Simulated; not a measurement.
# Run report: AlH2ClO, single-point calculation

AlH2ClO, computed with B97M-V/def2-TZVP, RKS.

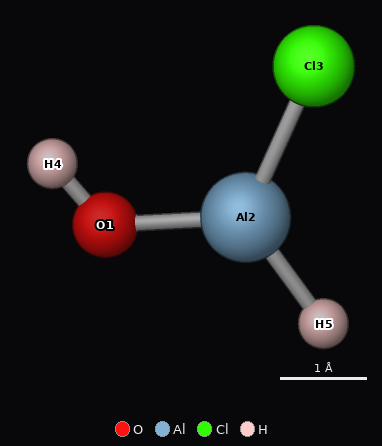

**Figure 1.** The structure as given in the input (ball-and-stick view, seen at a tilt; atoms are numbered from 1 in the order of the input). Sticks mark near contacts.

## Summary

| quantity | value |
| --- | --- |
| outcome | converged |
| total energy | −779.037597 hartree |
| basis functions | 117 |
| SCF solution under orbital rotations | stable |
| hardware | 1 thread of Intel Xeon @ 2.50GHz (Skylake/Cascade Lake), 189 GiB of memory available, shared host |
| wall time | 12 s |
| peak memory | 0.18 GiB |

## The input
```yaml
crystal:
  periodic: [false, false, false]
  atoms:
    - {symbol: O, position_ang: [2.053980, 1.914350, 1.919030]}
    - {symbol: Al, position_ang: [1.818090, 2.932700, 0.599240]}
    - {symbol: Cl, position_ang: [3.080400, 2.785250, -1.067420]}
    - {symbol: H, position_ang: [2.740890, 1.251610, 1.971620]}
    - {symbol: H, position_ang: [0.655870, 3.977770, 0.635980]}
basis:
  gaussian:
    orbitals: def2-TZVP
hamiltonian:
  xc: {name: B97M-V}
```

Launch command:
```bash
dft run job.yaml --threads 1 --pin off --max-ram 2610MiB --events-out events.jsonl --progress --plain --runs-dir runs
```

## Log
```
Functional definition: B97M-V
  name "B97M-V"
  parameter cx00 = 1.000
  parameter cx01 = 1.308
  parameter cx02 = 1.901
  parameter cx10 = 0.416
  parameter cx11 = 3.070
  parameter css00 = 1.000
  parameter css02 = -1.855
  parameter css10 = -5.668
  parameter css32 = -20.497
  parameter css42 = -20.364
  parameter cos00 = 1.000
  parameter cos01 = 1.573
  parameter cos03 = -6.298
  parameter cos10 = 2.535
  parameter cos32 = -6.427
  parameter b = 6.0
  parameter c = 0.01
  gx(w, u) = cx00 + cx01*u + cx02*u^2 + (cx10 + cx11*u)*w
  gss(w, u) = css00 + css02*u^2 + css10*w + (css32*w^3 + css42*w^4)*u^2
  gos(w, u) = cos00 + cos01*u + cos03*u^3 + cos10*w + cos32*w^3*u^2
  exchange = spin_sum(e_x_unif_s*gx(b97_w, b97_u_x))
  correlation = spin_sum(e_c_pw_mod_same_spin*gss(b97_w, b97_u_same))
      + integral(e_c_pw_mod_opposite_spin*gos(b97_w_opposite, b97_u_opposite)) + vv10(b, c)
754 factors; their error is unknown
mean field evaluation 1: about -21192.0964 eV, gradient 6.2e1 eV
mean field evaluation 2: about -21149.4745 eV, gradient 1.4e2 eV
mean field evaluation 4: about -21198.5624 eV, gradient 8.0e0 eV
mean field evaluation 8: about -21198.7002 eV, gradient 1.2e-1 eV
mean field evaluation 16: about -21198.6929 eV, gradient 3.0e-5 eV
mean field -21198.69288827 eV, -779.0375946539 hartree, gradient 3.0e-5 eV, S^2 0.000000; 0 other end points of the search recorded, 0 dependent functions left out
reference -21198.69294261 eV, -779.0375966508 hartree; 20, 20 occupied and 97, 97 virtual orbitals, 754 factors
Total energy: -21198.69294261 eV, -779.0375966508 hartree
```
